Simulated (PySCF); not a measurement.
## Spin–spin coupling calculation of C4H9N

The run: spin–spin coupling calculation of C4H9N. Method and program: B3LYP/pcseg-1 H:pcJ-1 indirect spin-spin coupling, non-relativistic, gas phase (PySCF 2.14.0).

The geometry comes from this level: GFN2-xTB, MD frame at 1456.5 fs, 450 K.

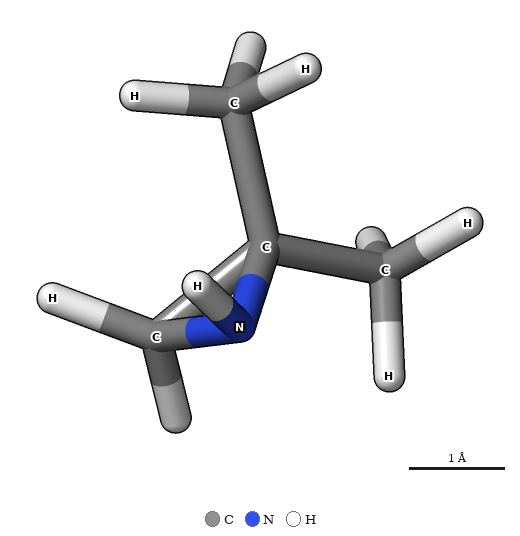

*The structure as given in the input (stick view, seen at a tilt).*

Bond lengths as drawn: C–C 1.50 to 1.56 Å, C–H 1.04 to 1.19 Å, C–N 1.40 to 1.43 Å and H–N 1.03 Å.

**Input file**
```
{"job": {"kind": "j", "xc": "B3LYP", "basis": {"default": "pcseg-1", "H": "pcJ-1"}, "nuclei": ["H"]}, "charge": 0, "multiplicity": 1}
C     -0.990184    -2.244172     0.001311
C     -0.714277    -1.942958    -1.452173
C      0.751796    -2.278053    -1.859798
C     -1.765382    -2.112722    -2.509588
N     -1.340641    -0.837475    -2.028755
H     -0.921750    -3.269718     0.174375
H     -0.291778    -1.535136     0.622367
H     -2.052803    -1.854152     0.043104
H      0.790134    -2.329181    -2.946325
H      1.358054    -1.357453    -1.414407
H      1.162616    -3.175802    -1.426744
H     -1.477708    -2.536204    -3.556818
H     -2.688705    -2.368757    -2.105638
H     -0.798084    -0.307983    -2.728343
```

The first line tells a small driver script what to run in PySCF; the rest is the geometry in Å.

Command:
```bash
OMP_NUM_THREADS=1 python <driver script> task.json out
```

**Log**
```
coarse grid: 10992 points
cycle   1  E = -212.4211496541  dE =  4.885e-01  |g| = 4.015e-01  |ddm| = 3.132e+00
cycle   2  E = -212.4061744527  dE =  1.498e-02  |g| = 4.777e-01  |ddm| = 9.817e-01
cycle   3  E = -212.4647766501  dE = -5.860e-02  |g| = 4.761e-02  |ddm| = 5.260e-01
cycle   4  E = -212.4651009205  dE = -3.243e-04  |g| = 2.630e-02  |ddm| = 6.319e-02
cycle   5  E = -212.4652541847  dE = -1.533e-04  |g| = 4.594e-03  |ddm| = 2.829e-02
cycle   6  E = -212.4652586413  dE = -4.457e-06  |g| = 1.251e-03  |ddm| = 6.352e-03
final grid: 104176 points
cycle   7  E = -212.5043901765  dE = -4.038e-05  |g| = 5.282e-03  |ddm| = 3.211e-02
cycle   8  E = -212.5043859177  dE =  4.259e-06  |g| = 6.717e-03  |ddm| = 1.288e-02
cycle   9  E = -212.5043975477  dE = -1.163e-05  |g| = 4.919e-04  |ddm| = 7.398e-03
cycle  10  E = -212.5043975918  dE = -4.413e-08  |g| = 2.417e-04  |ddm| = 6.832e-04
cycle  11  E = -212.5043976049  dE = -1.308e-08  |g| = 4.704e-05  |ddm| = 2.428e-04
cycle  12  E = -212.5043976054  dE = -5.168e-10  |g| = 1.506e-05  |ddm| = 6.937e-05
```

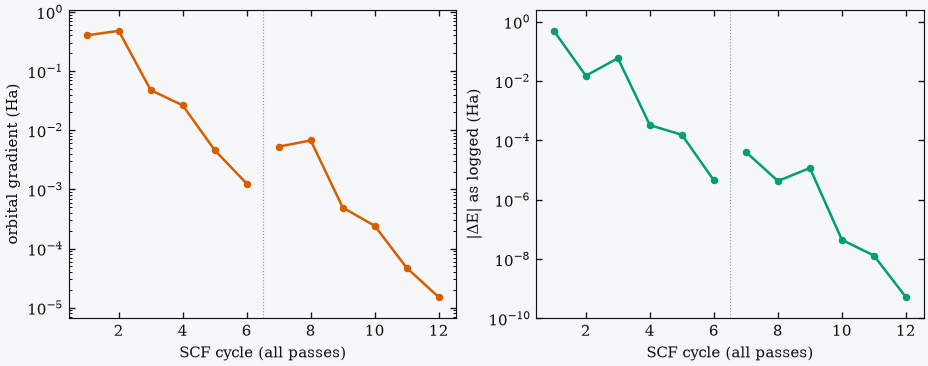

*Convergence of the self-consistent field: orbital gradient and size of the energy change against the SCF cycle. The dotted line marks the change from a coarse to the final integration grid.*

The first 6 cycles use a coarse grid, the final grid takes over at cycle 7, and the field converges after 12 cycles in all.

```
converged SCF energy = -212.5043976054

Indirect spin-spin couplings (Hz)
  i      j    bonds     total        FC       PSO       DSO        SD
  5 H    6 H    2     -4.193    -3.438     2.342    -3.096         -
  5 H    7 H    2    -10.207    -9.540     2.165    -2.832         -
  5 H    8 H    4     -0.351     0.101     0.894    -1.346         -
  5 H    9 H    4     -0.475    -0.139     0.722    -1.059         -
  5 H   10 H    4      0.563     0.229    -0.730     1.065         -
  5 H   11 H    4     -0.200     0.172     0.663    -1.034         -
  5 H   12 H    4     -0.317    -0.255    -0.002    -0.060         -
  5 H   13 H    4      1.112     1.886     1.599    -2.373         -
  6 H    7 H    2    -13.394   -13.066     1.604    -1.932         -
  6 H    8 H    4     -0.188     0.326     1.108    -1.623         -
  6 H    9 H    4     -0.189    -0.505    -0.798     1.115         -
  6 H   11 H    4      0.555     1.110     1.198    -1.754         -
  6 H   12 H    4     -0.984    -0.511     1.013    -1.486         -
  6 H   13 H    4     -0.784    -0.344     0.808    -1.248         -
  7 H    8 H    4      2.377     2.930     1.276    -1.828         -
  7 H    9 H    4     -0.810    -0.392     0.939    -1.358         -
  7 H   10 H    4      0.407     0.912     1.109    -1.615         -
  7 H   11 H    4     -0.598    -0.098     1.108    -1.608         -
  7 H   12 H    4      0.495    -0.193    -1.422     2.110         -
  7 H   13 H    4     -0.914    -0.219     1.523    -2.218         -
  8 H    9 H    2     -9.470    -8.960     1.877    -2.387         -
  8 H   10 H    2    -11.711   -11.090     2.131    -2.752         -
  8 H   11 H    4      0.193    -0.408    -1.267     1.869         -
  8 H   12 H    4     -0.464     0.097     1.142    -1.704         -
  9 H   10 H    2    -14.998   -14.663     1.768    -2.103         -
  9 H   11 H    4     -0.590    -0.181     0.847    -1.256         -
  9 H   12 H    4      1.076     1.706     1.345    -1.975         -
  9 H   13 H    4     -0.585    -0.785    -0.475     0.675         -
 10 H   11 H    4     -0.336    -0.061     0.461    -0.736         -
 10 H   12 H    4     -0.614    -0.122     0.949    -1.440         -
 10 H   13 H    4     -1.167    -0.566     1.195    -1.795         -
 11 H   12 H    2      7.563     8.347     2.207    -2.991         -
 11 H   13 H    3     13.730    13.718     0.363    -0.351         -
 12 H   13 H    3      6.321     7.408     2.546    -3.633         -
```

**Summary**

```json
{"quantity": "outcome", "value": "converged"}
{"quantity": "total energy", "value": "−212.504398 hartree"}
{"quantity": "HOMO", "value": "−6.47 eV"}
{"quantity": "LUMO", "value": "0.87 eV"}
{"quantity": "dipole moment", "value": "1.55 D"}
{"quantity": "hardware", "value": "1 CPU thread, shared host"}
{"quantity": "wall time", "value": "12 s"}
{"quantity": "peak memory", "value": "0.78 GiB"}
```

Hardware: one thread of Intel Xeon at 2.6 GHz. The machine was shared with other jobs.
